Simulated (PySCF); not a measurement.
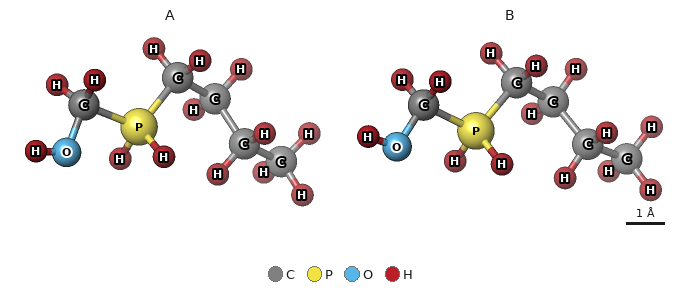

Two geometries of C$_{5}$H$_{14}$OP (charge +1), drawn at one scale. One is the start of a relaxation, the other its converged end. Style: ball-and-stick. Shown at a tilt.

Theory: PySCF, PBE0-D3(BJ)/def2-SVP geometry optimisation, gas phase. 

> Which geometry has the lower energy?

Structure B is the relaxed one. The start comes from GFN2-xTB. Its atoms were then displaced at random by about 0.01 Å. The energy falls by 6.21 kcal/mol in 6 geometry steps. An H atom moves most after the best rigid fit: 0.45 Å. Largest moves by element: H 0.45 Å, O 0.30 Å, C 0.16 Å, P 0.14 Å. Among the contacts that change: C–C 1.583 → 1.530 Å, H–P 1.361 → 1.411 Å, C–H 1.063 → 1.101 Å, H–O 0.941 → 0.966 Å. Among the angles between lasting bonds that change: P–C–O 97.3° → 104.7°, P–C–H 111.5° → 106.8°, P–C–H 111.4° → 106.8°. The run took 82 s on 1 thread of Intel(R) Xeon(R) Platinum 8488C (shared host).
